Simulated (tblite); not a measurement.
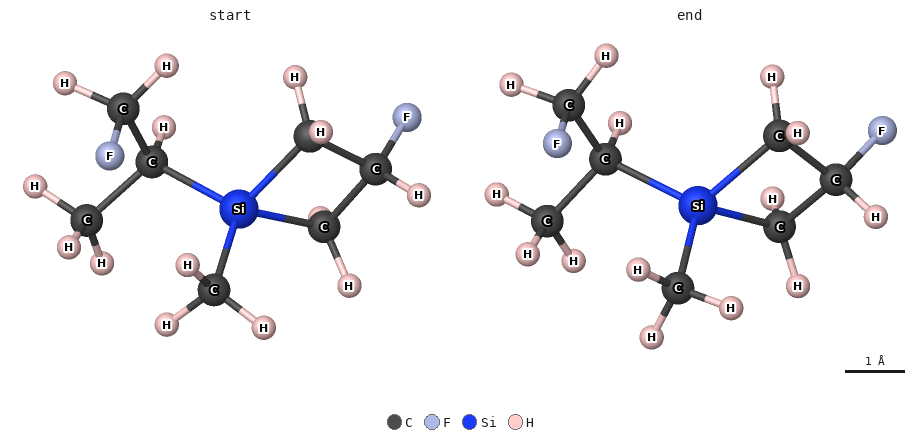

The structure of C7H14F2Si before (left) and after (right) a relaxation, at one scale.

The picture is a ball-and-stick view, seen at a tilt.

The calculation used GFN2-xTB geometry optimisation, gas phase (tblite). 

Summarise the run.

After 115 geometry steps the energy has fallen by 21.9 kcal/mol. The atom that moves furthest after the best rigid fit is an H atom (0.61 Å). By element the largest moves are H 0.61 Å, F 0.37 Å, C 0.26 Å, Si 0.10 Å. Near-neighbour distances that change, for instance: C–Si 1.818 → 1.918 Å, C–Si 1.863 → 1.918 Å, C–Si 1.846 → 1.899 Å, C–H 1.125 → 1.086 Å. Among the angles between lasting bonds that change: H–C–H 117.1° → 108.1°, Si–C–H 111.6° → 119.9°, C–C–H 105.9° → 113.7°. Among other motions, torsion angles change about C–Si by about 25°.

Run time: the GFN2-xTB geometry optimisation behind this (24 atoms in its input) took 3.5 s of wall time on one thread of Intel Xeon at 2.7 GHz, with a peak memory of 0.18 GiB. The host was shared, so the time is rough.
